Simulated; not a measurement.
# SiNH5 (Si(NH2)H3): methods side by side

The species is SiNH5 (7 atoms), meant as a singlet with charge 0. As SMILES, `[H][Si]([H])([H])N`. The shape is that of a GFN2-xTB optimisation.

Quantity: the vertical electron affinity (to the doublet anion), in eV. The values are calculated.

The electron affinity is E(neutral) − E(anion): positive where the electron is bound.

```csv
level,kind,program,value (eV),less FCI/STO-3G,CPU time (all runs)
SVWN5/STO-3G,LDA,unnamed code,-11.78,+1.68,2.7 s
B3LYP/STO-3G,global hybrid,unnamed code,-11.66,+1.80,5.4 s
PBE0/STO-3G,global hybrid,unnamed code,-11.80,+1.66,5.4 s
HSE06/STO-3G,range-separated hybrid,unnamed code,-11.80,+1.66,5.8 s
wB97M-V/STO-3G,range-separated hybrid,unnamed code,-12.00,+1.46,79 s
BCCD(T)/STO-3G,coupled cluster or CI,unnamed code,-13.47,-0.01,0.49 s
CCSDTQ/STO-3G,coupled cluster or CI,unnamed code,-13.46,0.00,49 s
FCI/STO-3G,exact in the basis,unnamed code,-13.46,0.00,38 s
```

FCI/STO-3G is exact within its basis and frozen core, so for wave-function methods in that basis the difference is their error; functionals converge differently with the basis, so for them it is only a difference. The values span -13.47 to -11.66 eV. All rows use very small basis sets, so none should be taken for the real molecule's value. Negative values mean that the anion is unbound at that level; they are set by how diffuse the basis is and aren't properties of the molecule, whose anion may well be bound. CPU times are rough (shared hosts).

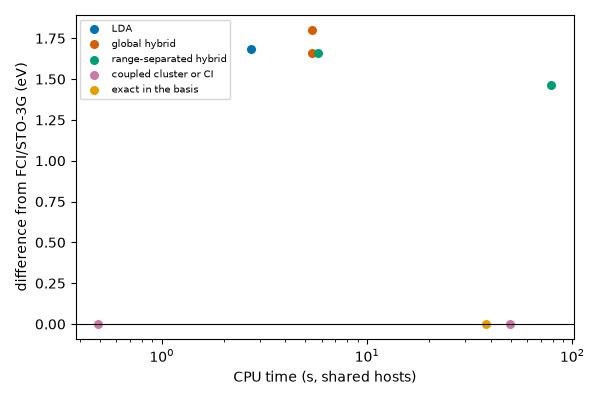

Difference from FCI/STO-3G against processor time, one point a level.
